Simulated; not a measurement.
## Ga2STe monolayer in a perpendicular field

Aim: how the Ga2STe monolayer screens a field along its normal, and what the field does to its bands. A positive field points along +c.

Calculated with an electronic-structure code; plane-wave DFT, PBE-D3(BJ), built-in PAW (set soft_1); PAW set soft_1.

### 1. Starting point

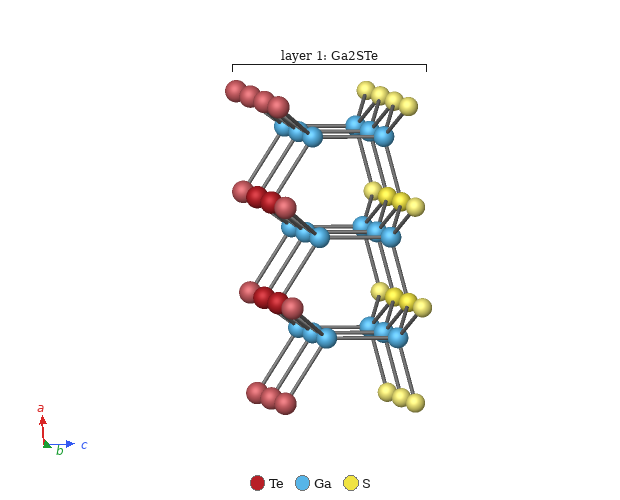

The cell as given, from the side, with the c axis across the page (tellurium red, gallium blue, sulfur yellow). 2×2×1 cells are drawn. Some periodic images of atoms are drawn too.

The cell holds 4 atoms: 1 Te, 2 Ga and 1 S. Cell: a = 3.845 Å, b = 3.845 Å, c = 39.951 Å, α = 90.0°, β = 90.0°, γ = 120.0°. Vacuum lies along c.

### 2. Relaxation

The starting cell is a guess, so the in-plane lattice and the atoms are relaxed first, with the slab cut off from its images along the normal.

The input, input.yaml:

```yaml
crystal:
  lattice:
    - [3.8454, 0.0, 0.0]
    - [-1.9227, 3.3302140877, 0.0]
    - [0.0, 0.0, 39.9507218109]
  atoms:
    - { symbol: Te, position: [0.3333333333, 0.6666666667, 0.4442973542] }
    - { symbol: Ga, position: [0.0, 0.0, 0.4795887596] }
    - { symbol: Ga, position: [0.0, 0.0, 0.5406640015] }
    - { symbol: S, position: [0.3333333333, 0.6666666667, 0.5557026458] }
  periodic: [true, true, false]
kpoints:
  mp_grid: { grid: [12, 12, 1] }
hamiltonian:
  xc: pbe
  dispersion: d3bj
  pseudopotentials: { kind: paw, paw: { folder: soft_1 } }
scf:
  occupations: { method: fermi_dirac, width: 0.05 }
  convergence: { dr2_threshold: 1.0e-09 }
relax:
  f_tol: 0.004
  max_steps: 90
  cell: {}
output:
  write_potential: true
  write_density: true
  volumetric_format: npy
```

The run is started by

```
dft run input.yaml --threads 2 --pin off --max-ram 3072MiB --backend cpu --events-out ev --progress --plain --runs-dir out
```

Numbers of over 12 decimals in the logs are rounded to 6 here.

Output:

```text
Warning: relax.cell: scf.convergence.dr2_threshold = 1e-9 eV is looser than the 1.91549450332e-10 eV advised for a relaxation that steers and ends on the stress (1e-10 eV for each atom of the cell: 4, times the square of relax.cell.stress_2d_tol = 0.05 N/m over 14.5 Å (the atoms' height at the walk's start and 5 Å past either face), 3.460e-2 GPa, over a crystal's default 0.05). What an SCF threshold leaves in a stress goes as its square root, and in the free energy as the threshold itself, and one threshold admits the most on a small cell: [figures from the program's tests cut] Set scf.convergence.dr2_threshold to 1.91549450332e-10 eV or tighter. [rest of the remark cut]
Engine: dft, aarch64-unknown-linux-gnu
Pseudopotentials: kind: paw
Pseudopotential: Te, paw, valence charge 16, recommended cutoff 420 eV (normal), soft_1/Te.paw
Pseudopotential: Ga, paw, valence charge 13, recommended cutoff 420 eV (normal), soft_1/Ga.paw
Pseudopotential: S, paw, valence charge 6, recommended cutoff 420 eV (normal), soft_1/S.paw
Functional definition: PBE
  parameter kappa = 0.804
  parameter beta = 0.066725
  exchange = pbe_x(kappa = kappa, mu = beta*pi^2/3)
  correlation = pbe_c(beta = beta)
Crystal: 4 atoms, lattice volume = 511.609 Å³
Basis set: ecut = 420 eV, 9937 PW (Γ), exchange–correlation on 54×54×540 points (8 copies of the dense FFT grid, shifted against one another)
Bands: 29, of which v1, the nominal top of the filled ones, is band 24 counted from 1 (23 counted from 0)
Symmetry: 6 space group operations
Space group: P3m1 (ITA 156), of the structure as read, at distance tolerance 8.0e-5 Å
k-points: 19 of 144 (time reversal used)
Non-local potential: Te, projectors of the file, l = 0: 2, l = 1: 2, l = 2: 2, l = 3: 1
Non-local potential: Ga, projectors of the file, l = 0: 2, l = 1: 2, l = 2: 3, l = 3: 1
Non-local potential: S, projectors of the file, l = 0: 2, l = 1: 2, l = 2: 1
PAW form: soft (Blöchl's): semilocal exchange-correlation on the pseudo side does not see the compensation charge
PAW one-centre angular grid: Te, 590 points (default); XC on 64 Gauss nodes
PAW one-centre angular grid: Ga, 590 points (default); XC on 64 Gauss nodes
PAW one-centre angular grid: S, 110 points (default); XC on 64 Gauss nodes
Initial density: superposition of atomic densities (neutral atoms: chi_scale 0, normalization atom)
Initial wavefunctions: pseudopotential atomic-orbital guess
Functional: x = pbe(κ = 0.804, μ = 0.219515), c = pbe(β = 0.066725)
SCF iter   1: F=—  HF=-15450.859256 eV  |F-HF|=—  |Δ(HF+E_count)|=         —  Δρ=1.63e-2  dr2=1.67e0  ethr=3.10e-3  ⟨swp⟩=13.8  Hψ=3902  notcnv=0
preconditioner: auto → Resta (q_TF=auto, 1.839 Å⁻¹)  ε∞=1.5  [insulator: Δε(μ)=0.887 eV  Ē_g=13.716 eV  σ=0.050 eV  W_gap=1.00  n_scr=22 (ndim 8)  ℏωp=10.1 eV  f_vac=0.781  D(μ)=0.00/eV (n_scr^D=0)  ε∞_Penn≈1.5  vacuum switching on, ρ_ref=1.4e-2 e/Å³]
SCF iter   2: F=—  HF=-15450.461825 eV  |F-HF|=—  |Δ(HF+E_count)|=   3.97e-1  Δρ=8.02e-3  dr2=2.44e-1  ethr=3.10e-3  ⟨swp⟩=4.7  Hψ=1358  notcnv=0  defer=6
preconditioner: auto → LDOS  [insulator: Δε(μ)=0.208 eV  Ē_g=13.981 eV  σ=0.050 eV  W_gap=0.77  n_scr=22 (ndim 8)  ℏωp=10.1 eV  f_vac=0.784  D(μ)=0.18/eV (n_scr^D=2)  ε∞_Penn≈1.5  β→1.0]
SCF iter   3: F=—  HF=-15450.487446 eV  |F-HF|=—  |Δ(HF+E_count)|=   2.56e-2  Δρ=2.15e-3  dr2=2.08e-1  ethr=5.08e-4  ⟨swp⟩=5.1  Hψ=1454  notcnv=0  defer=6
SCF iter   4: F=—  HF=-15450.479985 eV  |F-HF|=—  |Δ(HF+E_count)|=   7.46e-3  Δρ=1.85e-3  dr2=2.44e-1  ethr=4.34e-4  ⟨swp⟩=4.9  Hψ=1501  notcnv=0  defer=6
SCF iter   5: F=—  HF=-15450.458035 eV  |F-HF|=—  |Δ(HF+E_count)|=   2.19e-2  Δρ=1.03e-3  dr2=3.71e-2  ethr=4.34e-4  ⟨swp⟩=2.8  Hψ=682  notcnv=0  defer=7
SCF iter   6: F=—  HF=-15450.454189 eV  |F-HF|=—  |Δ(HF+E_count)|=   3.85e-3  Δρ=3.51e-4  dr2=1.52e-3  ethr=7.72e-5  ⟨swp⟩=2.6  Hψ=776  notcnv=0  defer=6
SCF iter   7: F=—  HF=-15450.454427 eV  |F-HF|=—  |Δ(HF+E_count)|=   2.38e-4  Δρ=1.38e-4  dr2=1.91e-4  ethr=3.16e-6  ⟨swp⟩=3.0  Hψ=1113  notcnv=0  defer=6
SCF iter   8: F=—  HF=-15450.454376 eV  |F-HF|=—  |Δ(HF+E_count)|=   5.15e-5  Δρ=7.28e-5  dr2=2.11e-5  ethr=3.98e-7  ⟨swp⟩=3.2  Hψ=1144  notcnv=0  defer=6
SCF iter   9: F=—  HF=-15450.454378 eV  |F-HF|=—  |Δ(HF+E_count)|=   2.55e-6  Δρ=2.50e-5  dr2=3.48e-6  ethr=4.40e-8  ⟨swp⟩=2.7  Hψ=1127  notcnv=0  defer=6
SCF iter  10: F=—  HF=-15450.454388 eV  |F-HF|=—  |Δ(HF+E_count)|=   9.46e-6  Δρ=1.19e-5  dr2=9.80e-7  ethr=7.25e-9  ⟨swp⟩=2.8  Hψ=1187  notcnv=0  defer=6
SCF iter  11: F=—  HF=-15450.454387 eV  |F-HF|=—  |Δ(HF+E_count)|=   2.88e-7  Δρ=5.84e-6  dr2=1.95e-7  ethr=2.04e-9  ⟨swp⟩=2.7  Hψ=994  notcnv=0  defer=6
SCF iter  12: F=—  HF=-15450.454387 eV  |F-HF|=—  |Δ(HF+E_count)|=   7.45e-8  Δρ=9.73e-7  dr2=6.61e-9  ethr=4.07e-10  ⟨swp⟩=2.7  Hψ=1172  notcnv=0  defer=6
SCF iter  13: F=—  HF=-15450.454387 eV  |F-HF|=—  |Δ(HF+E_count)|=   7.71e-9  Δρ=4.71e-7  dr2=1.09e-9  ethr=1.38e-11  ⟨swp⟩=3.1  Hψ=1249  notcnv=0  defer=6
SCF iter  14: F=-15450.454387 eV  HF=-15450.454387 eV  |F-HF|=2.60e-10  |Δ(HF+E_count)|=   1.28e-9  Δρ=1.16e-7  dr2=1.48e-10  ethr=2.08e-12  ⟨swp⟩=10.8  Hψ=4185  notcnv=0
SCF 1 converged in 14 iterations: F = -15450.454387 eV  dr2 = 1.48e-10
  greatest PAW one-centre occupation: 0.998 electrons in one spin orbital (limit 2), on the Te atom at site 0 (counted from 0), in its partial waves of l = 2
relax step   1: F+E_penalty+E_count = -15450.45438728 eV  Δ(F+E_penalty+E_count) = +0.000e0 eV  max|allowed force component| = 1.687e0 eV/Å  Δτ_max = 0.0000 Å  P = +3.791 N/m  Ω = 511.609 Å³  fix = [c, alpha, beta]  reactions: c +0.000 N/m  (14 SCF iters, accepted)
Crystal: 4 atoms, lattice volume = 515.292 Å³
Basis set: ecut = 420 eV, 10129 PW (Γ), exchange–correlation on 54×54×540 points (8 copies of the dense FFT grid, shifted against one another)
Initial density: handed on by an earlier stage of this run
Initial wavefunctions: those handed on with the density
iter 1 solved again at ethr=4.90e-4 eV; its pass at ethr=3.10e-3 eV (dr2=2.35e-1 eV) is discarded
SCF iter   1: F=—  HF=-15450.812163 eV  |F-HF|=—  |Δ(HF+E_count)|=         —  Δρ=4.25e-3  dr2=2.43e-1  ethr=4.90e-4  ⟨swp⟩=2.1  Hψ=3912  notcnv=0
preconditioner: auto → Resta (q_TF=auto, 1.837 Å⁻¹)  ε∞=1.5  [insulator: Δε(μ)=0.514 eV  Ē_g=13.852 eV  σ=0.050 eV  W_gap=0.99  n_scr=22 (ndim 8)  ℏωp=10.1 eV  f_vac=0.783  D(μ)=0.00/eV (n_scr^D=0)  ε∞_Penn≈1.5  vacuum switching on, ρ_ref=1.4e-2 e/Å³]
SCF iter   2: F=—  HF=-15450.857457 eV  |F-HF|=—  |Δ(HF+E_count)|=   4.53e-2  Δρ=3.95e-3  dr2=7.32e-1  ethr=4.90e-4  ⟨swp⟩=6.7  Hψ=1373  notcnv=0  defer=3  recentre
[...]
SCF iter   8: F=—  HF=-15450.787896 eV  |F-HF|=—  |Δ(HF+E_count)|=   1.20e-5  Δρ=5.32e-6  dr2=2.17e-7  ethr=3.85e-9  ⟨swp⟩=3.1  Hψ=1172  notcnv=0  defer=4
SCF iter   9: F=—  HF=-15450.787896 eV  |F-HF|=—  |Δ(HF+E_count)|=   1.49e-8  Δρ=2.03e-6  dr2=1.56e-8  ethr=4.53e-10  ⟨swp⟩=2.9  Hψ=1080  notcnv=0  defer=4
SCF iter  10: F=—  HF=-15450.787896 eV  |F-HF|=—  |Δ(HF+E_count)|=   3.96e-9  Δρ=7.02e-7  dr2=2.11e-9  ethr=3.26e-11  ⟨swp⟩=2.9  Hψ=1162  notcnv=0  defer=4
SCF iter  11: F=-15450.787896 eV  HF=-15450.787896 eV  |F-HF|=3.09e-11  |Δ(HF+E_count)|=   1.80e-9  Δρ=1.98e-7  dr2=2.63e-10  ethr=2.08e-12  ⟨swp⟩=12.0  Hψ=4302  notcnv=0
SCF 3 converged in 11 iterations: F = -15450.787896 eV  dr2 = 2.63e-10
relax step   3: F+E_penalty+E_count = -15450.78789570 eV  Δ(F+E_penalty+E_count) = -9.397e-3 eV  max|allowed force component| = 4.721e-1 eV/Å  Δτ_max = 0.1548 Å  P = -0.370 N/m  Ω = 506.953 Å³  energy of the carried Pulay correction = +1.794e-4 eV  fix = [c, alpha, beta]  reactions: c -0.000 N/m  (11 SCF iters, accepted)
[...]
relax step   4: F+E_penalty+E_count = -15450.81190677 eV  Δ(F+E_penalty+E_count) = -2.401e-2 eV  max|allowed force component| = 5.280e-2 eV/Å  Δτ_max = 0.0813 Å  P = +0.036 N/m  Ω = 512.833 Å³  energy of the carried Pulay correction = -4.688e-5 eV  fix = [c, alpha, beta]  reactions: c +0.000 N/m  (11 SCF iters, accepted)
[...]
relax step   5: F+E_penalty+E_count = -15450.81207867 eV  Δ(F+E_penalty+E_count) = -1.719e-4 eV  max|allowed force component| = 4.699e-3 eV/Å  Δτ_max = 0.0047 Å  P = +0.004 N/m  Ω = 512.545 Å³  energy of the carried Pulay correction = -3.588e-5 eV  fix = [c, alpha, beta]  reactions: c +0.000 N/m  (7 SCF iters, accepted)
[...]
relax step   6: F+E_penalty+E_count = -15450.81208042 eV  Δ(F+E_penalty+E_count) = -1.754e-6 eV  max|allowed force component| = 3.016e-4 eV/Å  Δτ_max = 0.0002 Å  P = -0.001 N/m  Ω = 512.529 Å³  energy of the carried Pulay correction = -3.523e-5 eV  fix = [c, alpha, beta]  reactions: c -0.000 N/m  (5 SCF iters, accepted)
Initial wavefunctions: pseudopotential atomic-orbital guess (no wavefunctions were taken with the density)
iter 1 solved again at ethr=2.03e-6 eV; its pass at ethr=3.10e-3 eV (dr2=9.73e-4 eV) is discarded
SCF iter   1: F=—  HF=-15450.811415 eV  |F-HF|=—  |Δ(HF+E_count)|=         —  Δρ=3.46e-5  dr2=1.79e-7  ethr=2.03e-6  ⟨swp⟩=5.1  Hψ=6166  notcnv=0
eigensolver tolerance schedule: the retry pair's looser diagonalisation over-reported the residual by 5448.87 of it (diagonalisation noise at an unbounded share of the residual, at the tolerance the schedule requests for it); recorded, not acted on — ethr = c·dr2/N_el stays at c = 1.0e-1
preconditioner: auto → Resta (q_TF=auto, 1.839 Å⁻¹)  ε∞=1.5  [insulator: Δε(μ)=0.892 eV  Ē_g=13.770 eV  σ=0.050 eV  W_gap=1.00  n_scr=22 (ndim 8)  ℏωp=10.1 eV  f_vac=0.780  D(μ)=0.00/eV (n_scr^D=0)  ε∞_Penn≈1.5  vacuum switching on, ρ_ref=1.4e-2 e/Å³]
SCF iter   2: F=—  HF=-15450.811876 eV  |F-HF|=—  |Δ(HF+E_count)|=   4.61e-4  Δρ=1.74e-5  dr2=8.35e-8  ethr=3.72e-10  ⟨swp⟩=5.6  Hψ=1947  notcnv=0
SCF iter   3: F=—  HF=-15450.812012 eV  |F-HF|=—  |Δ(HF+E_count)|=   1.36e-4  Δρ=9.59e-6  dr2=5.13e-8  ethr=1.74e-10  ⟨swp⟩=2.4  Hψ=936  notcnv=0
SCF iter   4: F=—  HF=-15450.812080 eV  |F-HF|=—  |Δ(HF+E_count)|=   6.81e-5  Δρ=4.59e-6  dr2=1.53e-7  ethr=1.07e-10  ⟨swp⟩=4.1  Hψ=1158  notcnv=0  recentre
SCF iter   5: F=—  HF=-15450.812065 eV  |F-HF|=—  |Δ(HF+E_count)|=   1.51e-5  Δρ=5.69e-6  dr2=2.58e-8  ethr=1.07e-10  ⟨swp⟩=2.7  Hψ=857  notcnv=0
SCF iter   6: F=—  HF=-15450.812103 eV  |F-HF|=—  |Δ(HF+E_count)|=   3.81e-5  Δρ=1.81e-6  dr2=3.16e-9  ethr=5.38e-11  ⟨swp⟩=2.4  Hψ=681  notcnv=0
SCF iter   7: F=-15450.812112 eV  HF=-15450.812112 eV  |F-HF|=6.87e-7  |Δ(HF+E_count)|=   8.54e-6  Δρ=3.25e-7  dr2=2.37e-10  ethr=2.08e-12  ⟨swp⟩=13.9  Hψ=5035  notcnv=0
SCF 7 converged in 7 iterations: F = -15450.812112 eV  dr2 = 2.37e-10
relax step   7: F+E_penalty+E_count = -15450.81211233 eV  Δ(F+E_penalty+E_count) = -3.191e-5 eV  max|allowed force component| = 2.975e-4 eV/Å  Δτ_max = 0.0000 Å  P = -0.001 N/m  Ω = 512.529 Å³  fix = [c, alpha, beta]  reactions: c -0.000 N/m  stress off target by 9.73e-4 N/m on what of the cell is left free  SCF on the basis re-selected at this cell (its energy is not comparable with the rows above)  (7 SCF iters)
basis re-selected at this cell: Δ(F+E_penalty+E_count) = -3.191e-5 eV, ΔP = -0.000 N/m vs the last step (what re-selecting the basis moved, of the pressure what is left beyond the Pulay correction that the steps carried, after the strain that the cell walked since its last selection, with what the two solves' SCF thresholds leave and, on support functions, any second-order correction that the steps lacked; it is no m [...]
WARN: The output density's exchange-correlation potential varies sharply where the density is thin. Do not read a vacuum level from v_tot or v_xc, or from such a field of the output density. On a cell that repeats whose density bears no net charge and no dipole along the vacuum's axis use v_es (v_loc + v_h of the components); under efield.dipole_correction with no amplitude use v_es + v_field, which holds any externa [...]
SCF converged after 7 iterations
Free energy (F): -15450.812112 eV
Harris-Foulkes:  -15450.812112 eV  (|F-HF|=6.87e-7)
Internal energy: -15450.812109 eV  (E = F + TS)
E sigma→0 (E₀):  -15450.812111 eV
Entropy (-TS):   -0.000003 eV (-0.001 meV/atom)
Fermi energy:    -4.573063 eV
--- Per-component energies (eV) ---
  E_band       = -1001.109558
  E_kinetic    = 499.741073
  E_local      = -132079.872889  (includes V_loc(G=0)·N_el)
  E_nonlocal   = -86.393653
  E_hartree    = 66088.973242
  E_xc         = -336.815678
  E_vxc        = -294.822629  (∫ρ·V_xc dr)
  E_paw        = -9261.691947  (= ΣΔE_a)
  E_vpaw       = -1217.709780  (= ΣTr[D̂ρ^β])
  E_aug_tail   = -0.000337  (compensation charges beyond the density's cutoff)
  E_ewald      = 59726.147676
  E_disp       = -0.899597  (pairwise vdW)
  E_smearing   = -0.000003  (= −TS)
  E_closure    = 0.000000  (closes the sum)
  Σ components = -15450.812112   (vs F -15450.812112, Δ=0.00e0)
--- Forces (eV/Å), atoms counted from 1 ---
  atom   1  Te     0.00000000    -0.00000000     0.00029784
  atom   2  Ga     0.00000000    -0.00000000    -0.00018266
  atom   3  Ga     0.00000000    -0.00000000    -0.00008547
  atom   4  S      0.00000000    -0.00000000    -0.00002829
  max |Σ_I F_I| component: 1.43e-6 eV/Å
--- 2D stress c σ (N/m, compression-positive) ---
       -0.000973      -0.000000      -0.000000
       -0.000000      -0.000973      -0.000000
       -0.000000      -0.000000      -0.000000
  P = ½ c Tr σ = -0.0010 N/m
--- Band table (eV; the first three rows and the last of 19) ---
  k-point 0: bands = [... 20 lower, -7.2276, -5.9226, -5.0383, -5.0383, -4.1465, -2.0718, -1.3108, -1.3108, ... 1 higher]
  k-point 1: bands = [... 20 lower, -7.3111, -5.9103, -5.6632, -5.1992, -3.7862, -1.8104, -1.4169, -1.1650, ... 1 higher]
  k-point 2: bands = [... 20 lower, -7.5233, -6.9442, -5.7808, -5.5753, -3.2445, -2.3423, -1.0450, -0.8552, ... 1 higher]
  k-point 18: bands = [... 20 lower, -8.9136, -7.7735, -7.2868, -6.9259, -3.2536, -2.6774, -0.9688, -0.3593, ... 1 higher]
  the weakly bound empty levels are not read free of the cell's end (no_gap_told)
--- Relaxed structure (6 steps of the walk, 6 accepted, 1 SCFs on fresh bases) ---
  F+E_penalty+E_count = -15450.81211233 eV   max|allowed force component| = 2.975e-4 eV/Å   (the final SCF, on the basis selected at the relaxed cell)
  cell:  # Å, volume = 512.5286 Å³
    - [3.848854, 0.0, 0]
    - [-1.924427, 3.333205, 0]
    - [0, 0, 39.9507218109]
  atoms:
    - { symbol: Te, position: [0.333333, 0.666667, 0.442385] }
    - { symbol: Ga, position: [0, -3.700743415524894e-17, 0.477073] }
    - { symbol: Ga, position: [0, -3.700743415524894e-17, 0.538265] }
    - { symbol: S, position: [0.333333, 0.666667, 0.562529] }
```

Run time: 96 s. Hardware: 2 threads of Arm Neoverse V2, shared host; peak memory 0.76 GiB; 3.2 min of CPU time.

The steps of the relaxation:

| step | energy less that of the first step (eV) | largest force component (eV/Å) | volume (Å³) |
| --- | --- | --- | --- |
| 1 | 0.0000 | 1.6871 | 511.61 |
| 2 | -0.3241 | 0.6259 | 515.29 |
| 3 | -0.3335 | 0.4721 | 506.95 |
| 4 | -0.3575 | 0.0528 | 512.83 |
| 5 | -0.3577 | 0.0047 | 512.55 |
| 6 | -0.3577 | 0.0003 | 512.53 |
| 7* | -0.3577 | 0.0003 | 512.53 |

Relaxation steps marked * repeat the geometry before them on a plane-wave basis chosen anew for their cell, so energy and pressure can jump there.

Forces are held to the 6 operations that the run works with; a distortion that breaks them can't arise in this run.

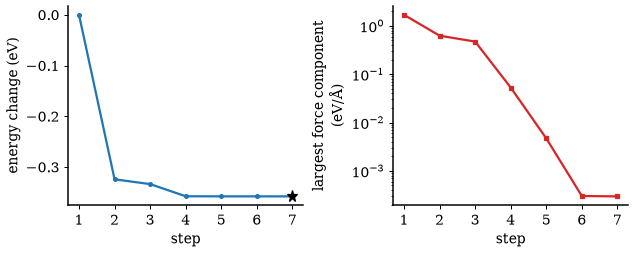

Energy and largest force along the relaxation. Stars mark steps on a basis chosen anew.

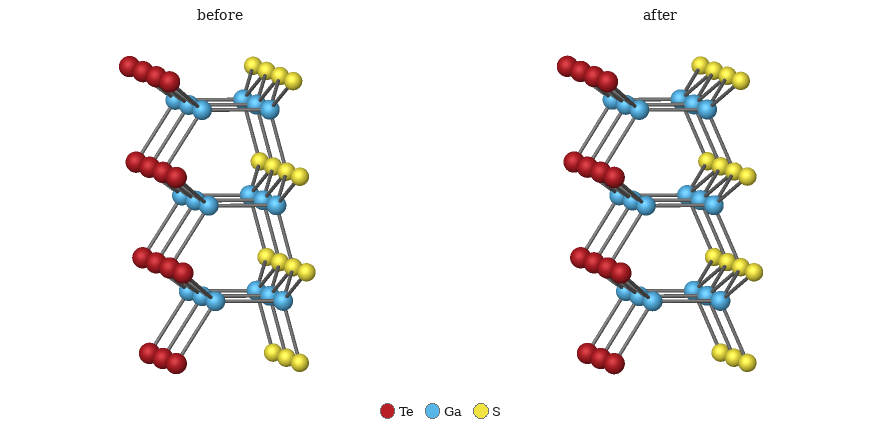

Before and after, at one scale.

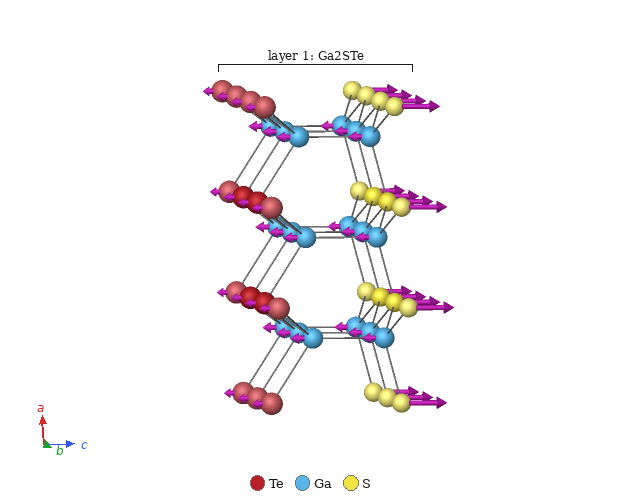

Displacements in the relaxation, exaggerated, measured against the changing cell; the longest in the cell stands for 0.27 Å. 2×2×1 cells are drawn. Some periodic images of atoms are drawn too.

```
cell as run  before  after  change
      a (Å)   3.845  3.849  +0.1 %
      b (Å)   3.845  3.849  +0.1 %
```

The atoms that moved most (Å, along periodic axes as changes of fractional coordinates times the final cell, across vacuum about the mean position):

```
atom     dx     dy      dz  length
  S4  0.000  0.000   0.273   0.273
 Ga2  0.000  0.000  -0.101   0.101
 Ga3  0.000  0.000  -0.096   0.096
 Te1  0.000  0.000  -0.076   0.076
```

The relaxed structure:

```xyz
4
Lattice="3.8489 0.0000 0.0000 -1.9244 3.3332 0.0000 0.0000 0.0000 39.9507" Properties=species:S:1:pos:R:3
Te    0.0000    2.2221   17.6736
Ga    0.0000    0.0000   19.0594
Ga    0.0000    0.0000   21.5041
S     0.0000    2.2221   22.4734
```

The lattice constant a goes from 3.845 to 3.849 Å.

(Part 1 of 2 ends here.)

[Logs are printed without paths, hosts, clocks, repeated set-up lines and the standing remarks that a program may print on its own settings, such as how far it seeks lower states.]

[Hosts, paths, dates, database ids (printed as entryN), source tags and the programs' standing remarks are cut or masked in the printed files.]

[Maps of the electrostatic potential energy from the program leave out the sawtooth potential of an applied field or a dipole correction, so their vacuum need not be flat; planar profiles and work functions include it.]
